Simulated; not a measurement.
AgRuC₆N₆, 56 atoms, a = 10.71 Å, b = 10.71 Å, c = 10.71 Å, α = 90.00°, β = 90.00°, γ = 90.00°.

Space group Fm-3m; a structure generated by program, which may or may not match a known phase; spin-polarised.

These are results of DFT PBE, scalar-relativistic, plane waves, PAW, not measurements.

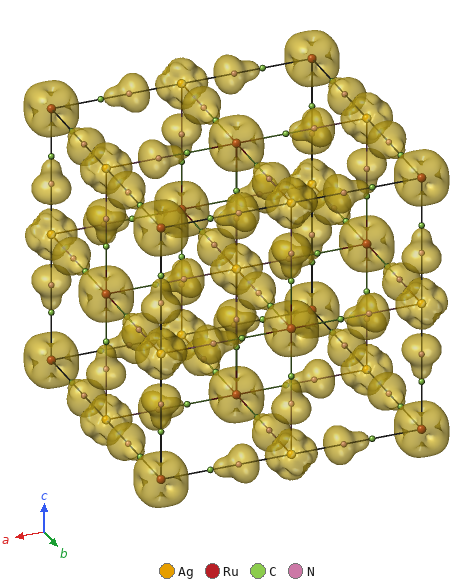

AgRuC₆N₆. Isosurfaces of the magnetisation density (up minus down) at +0.04 (yellow) and −0.04 e/Å³ (cyan), seen at an oblique angle. Sticks mark near contacts.

The density is the valence pseudo-density of a PAW calculation; it isn't the true density close to the nuclei.

**Where is the spin, and how is it ordered?**

The largest spin moments sit on Ag: +0.9 μB (×4); Ru: +0.5 μB (×4) in one cell of 56 atoms, with smaller moments on other sites: N (up to +0.10 μB): parallel moments (a ferromagnetic arrangement) in this solution. The cell of the calculation (14 atoms) carries 3.0 μB of net spin moment. Only one sign reaches the isovalue.

Time and hardware: the PBE cell relaxation behind this (14 atoms in its input) took 2.9 min on one thread of Intel Xeon Platinum 8488C (Sapphire Rapids), with a peak memory of 1.1 GiB. The host was shared, and the program was a development build.
